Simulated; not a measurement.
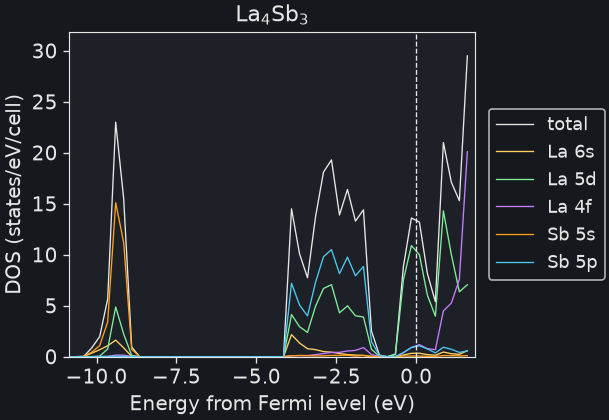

Source: calculation with the program.

Density of states. Energies are counted from the Fermi level. The partial curves are projected on Löwdin-orthogonalised atomic shells.

Input of the run:

```
crystal:
  lattice:
    - [-4.689991, 4.689991, 4.689991]
    - [4.689991, -4.689991, 4.689991]
    - [4.689991, 4.689991, -4.689991]
  atoms:
    - { symbol: Sb, position: [0.25, 0.625, 0.375] }
    - { symbol: Sb, position: [0.375, 0.25, 0.625] }
    - { symbol: Sb, position: [0.75, 0.875, 0.125] }
    - { symbol: Sb, position: [0.125, 0.75, 0.875] }
    - { symbol: Sb, position: [0.625, 0.375, 0.25] }
    - { symbol: Sb, position: [0.875, 0.125, 0.75] }
    - { symbol: La, position: [0.148, 0.148, 0.148] }
    - { symbol: La, position: [0.852, 0.5, 0.0] }
    - { symbol: La, position: [0.5, 0.0, 0.352] }
    - { symbol: La, position: [0.0, 0.852, 0.5] }
    - { symbol: La, position: [0.352, 0.5, 0.0] }
    - { symbol: La, position: [0.648, 0.648, 0.648] }
    - { symbol: La, position: [0.0, 0.352, 0.5] }
    - { symbol: La, position: [0.5, 0.0, 0.852] }
  symmetry: { tolerance: 0.0003 }
kpoints:
  mp_grid: { grid: [5, 5, 5], shift: [0, 0, 0] }
  band_path:
    path:
      - [0.0, 0.0, 0.0]
      - [0.5, -0.5, 0.5]
      - [0.0, 0.0, 0.5]
      - [0.0, 0.0, 0.0]
      - [0.25, 0.25, 0.25]
      - [0.5, -0.5, 0.5]
      - [0.25, 0.25, 0.25]
      - [0.0, 0.0, 0.5]
    npoints: 8
magnetization:
  spin_polarized: false
scf:
  occupations: { method: fermi_dirac }
  lower_state_search: "off"
  max_iter: 200
hamiltonian:
  pseudopotentials: { kind: paw }
  xc: r2scan
basis:
  ecutwfc: 500
  fft_grid_basis: typed
output:
  forces: true
  stress: true
  eigenvalues: true
  bader: true
  populations: true
  elf: true
  write_potential: true
  volumetric_format: npy
  dos:
    e_range: [-12, 8]
    de: 0.05
    projected: { site_lists: { La: [La], Sb: [Sb] } }
checkpoint:
  read: saved_state
```

Metal or insulator, and how many states lie at the Fermi level?

It is a metal. The density of states at the Fermi level is about 13 per eV and cell (mean within 0.25 eV), or 0.96 per atom.

What carries the states at the Fermi level?

By projected weight, the states within 0.3 eV of the Fermi level are La 5d (80 %).

The structure was built from a prototype or by substitution, so it need not be a known phase. The cell is at 8 GPa in this functional.

Cost: the run behind this (14 atoms in its input) needed 4.2 min of wall time on one thread (processor not recorded). The program was a development build.
